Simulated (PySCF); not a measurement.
**MP2/STO-6G run of SbH3 (SMILES [H][Sb]([H])[H])**

Aim: the energy change on altering one bond length of SbH3 at MP2/STO-6G, from 2 runs. 

The calculation is run with PySCF 2.14.0.

10 further runs of the same task are left out: 10 set aside as unsound or not needed.

### Step 1. The structure to begin with

The species is SbH3 (4 atoms), meant as a singlet with charge 0. SMILES: `[H][Sb]([H])[H]`. The shape comes from GFN2-xTB, which is rough for such elements, and wasn't checked as a minimum.

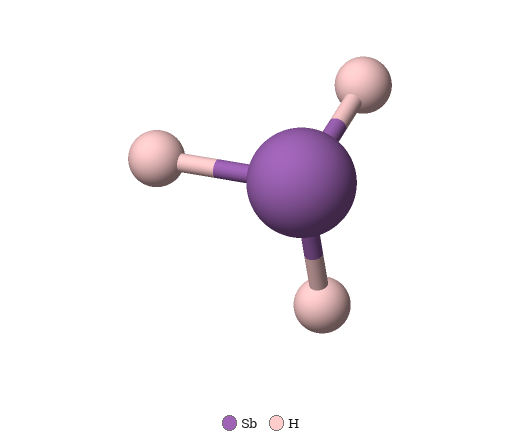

The structure, seen from a chosen angle (antimony purple, hydrogen pink).

### Step 2. A single-point energy at MP2/STO-6G

input.py reads:

```python
# SbH3
from pyscf import gto, mp

mol = gto.M(
    atom='''
Sb      -0.005390       0.006960       0.745310
H        1.362810      -0.030960      -0.238400
H       -0.656650       1.191140      -0.261420
H       -0.700770      -1.167140      -0.245490
''',
    verbose=4,
    basis='sto-6g',
    max_memory=1860,
)

mf = mol.RHF()
mf.conv_tol = 1e-10
mf.kernel()
if not mf.converged:
    mf = mf.newton().run(mf.mo_coeff, mf.mo_occ)

pt = mp.MP2(mf, frozen=18).run()
etot = pt.e_tot
print('Final energy', etot)
```

Started as:

```console
OMP_NUM_THREADS=1 python input.py
```

Log:

```text
PySCF version 2.14.0

[INPUT] num. atoms = 4
[INPUT] num. electrons = 54
[INPUT] charge = 0
[INPUT] spin (= nelec alpha-beta = 2S) = 0
[INPUT] symmetry False subgroup None
[INPUT] Mole.unit = angstrom
[INPUT] Symbol           X                Y                Z      unit          X                Y                Z       unit  Magmom
[INPUT]  1 Sb    -0.005390000000   0.006960000000   0.745310000000 AA   -0.010185623811   0.013152493827   1.408431777900 Bohr   0.0
[INPUT]  2 H      1.362810000000  -0.030960000000  -0.238400000000 AA    2.575337659819  -0.058505920817  -0.450510708096 Bohr   0.0
[INPUT]  3 H     -0.656650000000   1.191140000000  -0.261420000000 AA   -1.240888659696   2.250928376014  -0.494012203484 Bohr   0.0
[INPUT]  4 H     -0.700770000000  -1.167140000000  -0.245490000000 AA   -1.324263376311  -2.205574949025  -0.463908866319 Bohr   0.0

nuclear repulsion = 48.7030811279235
number of shells = 14
number of NR pGTOs = 180
number of NR cGTOs = 30
basis = sto-6g
ecp = {}

******** <class 'pyscf.scf.hf.RHF'> ********
method = RHF
initial guess = minao
damping factor = 0
level_shift factor = 0
DIIS = <class 'pyscf.scf.diis.CDIIS'>
diis_start_cycle = 1
diis_space = 8
diis_damp = 0
SCF conv_tol = 1e-10
SCF conv_tol_grad = None
SCF max_cycles = 50
direct_scf = True
direct_scf_tol = 1e-13
Set gradient conv threshold to 1e-05
Initial guess from minao.
init E= -6269.16288421161
  HOMO = -0.515503692375164  LUMO = -0.0500562550319116  gap/eV = 12.66547
cycle= 1 E= -6285.34552680586  delta_E= -16.2  |g|= 0.34  |ddm|= 2.13
  HOMO = -0.204403884940978  LUMO = 0.340646198948757  gap/eV = 14.83157
cycle= 2 E= -6285.40225533582  delta_E= -0.0567  |g|= 0.0217  |ddm|= 0.708
  HOMO = -0.2569371259582  LUMO = 0.330765843539799  gap/eV = 15.99221
cycle= 3 E= -6285.40253251608  delta_E= -0.000277  |g|= 0.0048  |ddm|= 0.0639
  HOMO = -0.256774548162557  LUMO = 0.330856302416846  gap/eV = 15.99025
cycle= 4 E= -6285.40254898802  delta_E= -1.65e-05  |g|= 0.000332  |ddm|= 0.02
  HOMO = -0.256762716959479  LUMO = 0.330910911890918  gap/eV = 15.99141
cycle= 5 E= -6285.40254907274  delta_E= -8.47e-08  |g|= 3.17e-05  |ddm|= 0.00135
  HOMO = -0.256769449649351  LUMO = 0.330913883594151  gap/eV = 15.99168
cycle= 6 E= -6285.40254907341  delta_E= -6.71e-10  |g|= 8.45e-07  |ddm|= 0.000106
  HOMO = -0.256769622340065  LUMO = 0.330913865012189  gap/eV = 15.99168
cycle= 7 E= -6285.40254907341  delta_E= -1.82e-12  |g|= 8.93e-08  |ddm|= 1.52e-06
  HOMO = -0.25676962070924  LUMO = 0.330913871251241  gap/eV = 15.99168
Extra cycle  E= -6285.40254907341  delta_E= -1.82e-12  |g|= 2.81e-08  |ddm|= 2.39e-07
converged SCF energy = -6285.40254907341

******** <class 'pyscf.mp.mp2.RMP2'> ********
nocc = 9, nmo = 12
frozen orbitals 18
E(RMP2) = -6285.44072203181  E_corr = -0.0381729584032833
E(SCS-RMP2) = -6285.44828455036  E_corr = -0.0457354769445437
E_corr(same-spin) = -8.31613146880396e-05
E_corr(oppo-spin) = -0.0380897970885953
Final energy -6285.440722031814
```

Wall time 1.9 s (1 thread of Arm Neoverse V1, shared host); peak memory 0.12 GiB.

### Step 3. The distorted shape at the same level

job.py reads:

```python
from pyscf import gto, mp

system = gto.M(
    atom='''
Sb     1.466688    -2.672233     3.691412
H      4.052212    -2.743892     1.832469
H     -1.240889     2.250928    -0.494012
H      0.152611    -4.890961     1.819071
''',
    max_memory=1860,
    verbose=4,
    spin=0,
    unit='bohr',
    basis='sto-6g',
)

mf = system.RHF()
mf.conv_tol = 1e-10
mf.kernel()
if not mf.converged:
    mf = mf.newton().run(mf.mo_coeff, mf.mo_occ)

pt = mp.MP2(mf, frozen=18).run()
e_final = pt.e_tot
print('Final energy', e_final)
```

Started as:

```console
OMP_NUM_THREADS=1 python job.py
```

Log:

```text
PySCF version 2.14.0

[INPUT] num. atoms = 4
[INPUT] num. electrons = 54
[INPUT] charge = 0
[INPUT] spin (= nelec alpha-beta = 2S) = 0
[INPUT] symmetry False subgroup None
[INPUT] Mole.unit = bohr
[INPUT] Symbol           X                Y                Z      unit          X                Y                Z       unit  Magmom
[INPUT]  1 Sb     0.776137865130  -1.414084805868   1.953411106517 AA    1.466688000000  -2.672233000000   3.691412000000 Bohr   0.0
[INPUT]  2 H      2.144338244217  -1.452005115626   0.969700834517 AA    4.052212000000  -2.743892000000   1.832469000000 Bohr   0.0
[INPUT]  3 H     -0.656650180081   1.191139801022  -0.261419892321 AA   -1.240889000000   2.250928000000  -0.494012000000 Bohr   0.0
[INPUT]  4 H      0.080758263336  -2.588185100698   0.962610918245 AA    0.152611000000  -4.890961000000   1.819071000000 Bohr   0.0

nuclear repulsion = 39.7810554091483
number of shells = 14
number of NR pGTOs = 180
number of NR cGTOs = 30
basis = sto-6g
ecp = {}

******** <class 'pyscf.scf.hf.RHF'> ********
method = RHF
initial guess = minao
damping factor = 0
level_shift factor = 0
DIIS = <class 'pyscf.scf.diis.CDIIS'>
diis_start_cycle = 1
diis_space = 8
diis_damp = 0
SCF conv_tol = 1e-10
SCF conv_tol_grad = None
SCF max_cycles = 50
direct_scf = True
direct_scf_tol = 1e-13
Set gradient conv threshold to 1e-05
[... 1 set-up line as earlier in the session ...]
init E= -6268.8535438647
  HOMO = -0.410381580740446  LUMO = -0.224023408355409  gap/eV = 5.07106
cycle= 1 E= -6284.76059974387  delta_E= -15.9  |g|= 0.381  |ddm|= 2.37
  HOMO = -0.0633468211343585  LUMO = 0.0321601001560399  gap/eV = 2.59888
cycle= 2 E= -6284.85441243059  delta_E= -0.0938  |g|= 0.246  |ddm|= 3.18
  HOMO = -0.0688413962357451  LUMO = -0.00253315918780939  gap/eV = 1.80434
cycle= 3 E= -6284.98072189854  delta_E= -0.126  |g|= 0.273  |ddm|= 2.72
  HOMO = -0.0811203391052869  LUMO = -0.00588905480443058  gap/eV = 2.04715
cycle= 4 E= -6285.05424893172  delta_E= -0.0735  |g|= 0.188  |ddm|= 0.503
  HOMO = -0.161328930850341  LUMO = 0.0780048199363385  gap/eV = 6.51260
cycle= 5 E= -6285.08591914735  delta_E= -0.0317  |g|= 0.0985  |ddm|= 0.392
  HOMO = -0.148915981634975  LUMO = 0.0556275643058415  gap/eV = 5.56591
cycle= 6 E= -6285.08937401932  delta_E= -0.00345  |g|= 0.0802  |ddm|= 0.0776
  HOMO = -0.156902193264277  LUMO = 0.0476875251903823  gap/eV = 5.56717
cycle= 7 E= -6285.09493585182  delta_E= -0.00556  |g|= 0.0318  |ddm|= 0.168
  HOMO = -0.150248589737621  LUMO = 0.0344934358937821  gap/eV = 5.02709
cycle= 8 E= -6285.09587852964  delta_E= -0.000943  |g|= 0.00871  |ddm|= 0.0754
  HOMO = -0.15018437298128  LUMO = 0.0325267570050076  gap/eV = 4.97182
cycle= 9 E= -6285.09595268985  delta_E= -7.42e-05  |g|= 0.00179  |ddm|= 0.0228
  HOMO = -0.150274461051401  LUMO = 0.032372748294728  gap/eV = 4.97008
cycle= 10 E= -6285.09595568919  delta_E= -3e-06  |g|= 0.000597  |ddm|= 0.00448
  HOMO = -0.150319760047964  LUMO = 0.032286930527559  gap/eV = 4.96898
cycle= 11 E= -6285.09595604817  delta_E= -3.59e-07  |g|= 6.65e-05  |ddm|= 0.00175
  HOMO = -0.150312997497274  LUMO = 0.0322640239975841  gap/eV = 4.96817
cycle= 12 E= -6285.09595605279  delta_E= -4.62e-09  |g|= 3.65e-07  |ddm|= 0.000233
  HOMO = -0.150313465559514  LUMO = 0.0322644187141534  gap/eV = 4.96820
cycle= 13 E= -6285.09595605279  delta_E= 3.64e-12  |g|= 4e-08  |ddm|= 2.41e-06
  HOMO = -0.150313447365198  LUMO = 0.0322643897664573  gap/eV = 4.96820
Extra cycle  E= -6285.09595605279  delta_E= 1.82e-12  |g|= 1.81e-08  |ddm|= 1.5e-07
converged SCF energy = -6285.09595605279

******** <class 'pyscf.mp.mp2.RMP2'> ********
nocc = 9, nmo = 12
frozen orbitals 18
E(RMP2) = -6285.24748836203  E_corr = -0.151532309240723
E(SCS-RMP2) = -6285.27718881481  E_corr = -0.181232762028559
E_corr(same-spin) = -0.000699241223433463
E_corr(oppo-spin) = -0.15083306801729
Final energy -6285.247488362027
```

Run time: 1.9 s. Hardware: 1 thread of Arm Neoverse V1, shared host; peak memory 0.12 GiB.

### Step 4. Results

At MP2/STO-6G, 18 core orbitals frozen:

```
                                                          quantity           value
                                         first shape: total energy  -6285.44072 Eh
                 first shape: dipole moment (Hartree–Fock density)          0.59 D
                  first shape: HOMO energy (Hartree–Fock orbitals)        -6.99 eV
                  first shape: LUMO energy (Hartree–Fock orbitals)         9.00 eV
                first shape: HOMO–LUMO gap (Hartree–Fock orbitals)        15.99 eV
         first shape: correlation energy (18 core orbitals frozen)       -38.2 mEh
                                     distorted shape: total energy  -6285.24749 Eh
             distorted shape: dipole moment (Hartree–Fock density)          1.59 D
              distorted shape: HOMO energy (Hartree–Fock orbitals)        -4.09 eV
              distorted shape: LUMO energy (Hartree–Fock orbitals)         0.88 eV
            distorted shape: HOMO–LUMO gap (Hartree–Fock orbitals)         4.97 eV
     distorted shape: correlation energy (18 core orbitals frozen)      -151.5 mEh
energy change with the Sb1–H3 bond stretched from 1.685 to 3.707 Å        5.258 eV
```

**Reading.** One bond (distorted shape) is far stretched, which a spin-restricted single reference describes badly; perturbation theory on it can break down and give far too much correlation. With the Sb1–H3 bond stretched from 1.685 to 3.707 Å the energy rises by 5.26 eV (121 kcal/mol). The first shape isn't relaxed at this level, so the change isn't measured from a minimum. A restricted reference can't describe the breaking bond well at this length. The minimal basis adds a large error of its own. Mulliken charges (first shape) of the mean-field density run from -0.14 on H2 to +0.42 on Sb1. Relativity is left out (first shape) although the molecule holds a heavy atom. Mulliken charges (distorted shape) of the mean-field density run from -0.14 on H2 to +0.38 on Sb1. Relativity is left out (distorted shape) although the molecule holds a heavy atom.
